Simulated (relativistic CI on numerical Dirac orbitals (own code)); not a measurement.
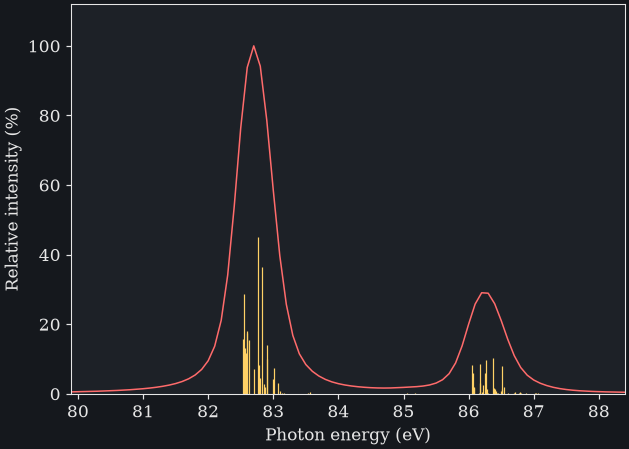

Computed core-level spectrum (absorption) of an ion of charge +3 in a field of D4h symmetry with 10Dq = 18,600, Ds = 1,070, Dt = −570 cm⁻¹. Sticks are the strongest transitions, on a scale of their own. Multiplet model: relativistic Dirac–Coulomb–Breit theory, one configuration a step, Slater integrals scaled by 0.7, 300 K, Voigt broadening (Lorentzian 0.3 eV, Gaussian 0.3 eV full widths), computed with a radial Dirac CI code.

Question: Which element and which edge or line is it?

Answer: N₆,₇ X-ray absorption of Au³⁺, initial configuration [Xe] 4f¹⁴ 5d⁸. The main maxima lie at 82.7 eV (100) and 86.2 eV (29), heights in % of the largest; the centroid is at 83.6 eV. The lower edge holds 0.76 of the intensity (branching ratio, edges parted at 84 eV), and the core spin-orbit splitting of the orbitals is 3.92 eV. The ground state has S = 0.99.

Known limits: free-ion energies, so absolute edge positions are off by a few eV from solids.
